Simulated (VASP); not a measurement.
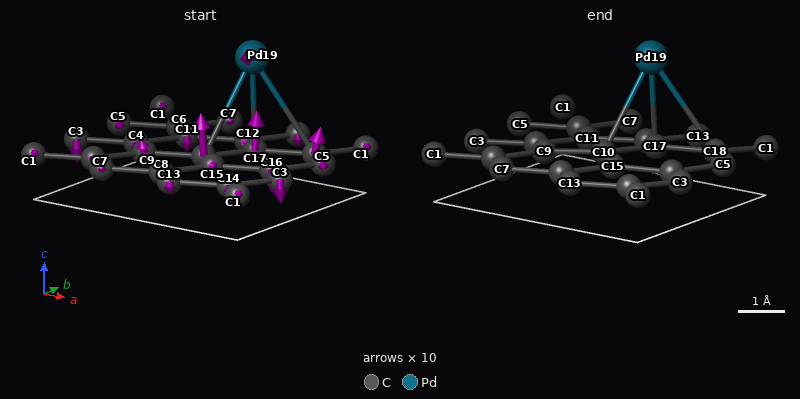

The structure of a slab of composition PdC18 before (left) and after (right) a relaxation, at one scale. The purple arrows give the displacements, 10 times their true length.

The picture is a ball-and-stick view of the cell of the calculation, outlined in the plane, without the vacuum, seen slightly off an axis.

The run lets the atoms move in a fixed cell.

Computed with Kohn-Sham DFT of a periodic cell, PBE, VASP PAW PBE potentials, recommended in VASP.

Input
```
SYSTEM = PdC18
ALGO = Fast
EDIFF = 1E-7
EDIFFG = -0.03
ENCUT = 520
GGA = PE
IBRION = 2
ISIF = 2
ISMEAR = 0
LASPH = .TRUE.
LCHARG = .FALSE.
LREAL = Auto
LWAVE = .FALSE.
NELM = 100
NSW = 80
PREC = Accurate
SIGMA = 0.02
```

Run as
```bash
cat potpaw_PBE.64/C/POTCAR potpaw_PBE.64/Pd/POTCAR > POTCAR
mpirun -np 1 vasp_std > vasp.out
```

> What changed between the two?

The run was cut off at its time limit before the relaxation converged, so the last structure is only a point on the way. After 17 geometry steps the energy has fallen by 0.111 eV per cell of the calculation. Largest force component: 0.71 eV/Å at the start, 0.063 eV/Å at the end. A C atom moves most relative to the layer's centre: 0.098 Å along the normal (+c). By element the largest moves are C 0.098 Å, Pd 0.034 Å. The cell stays as it was. Among the contacts that change: C–Pd 2.435 → 2.338 Å, C–Pd 2.198 → 2.103 Å, C–Pd 2.556 → 2.521 Å, C–C 1.424 → 1.438 Å. Bond angles that change, for instance: C–C–Pd 96.4° → 100.5°, C–C–Pd 101.5° → 105.6°, C–C–Pd 96.1° → 98.9°. At step 1 the optimiser overshot: the energy rose above the start, and later steps came back. It ran on 1 thread of Intel(R) Xeon(R) Platinum 8259CL CPU @ 2.50GHz (Skylake/Cascade Lake) (shared host).

Cost: the PBE relaxation behind this (19 atoms in its input) was stopped at its time limit after 67 min of wall time on one MPI rank of Intel Xeon Platinum 8259CL (Skylake/Cascade Lake). The machine was shared with other jobs, which can slow a run.
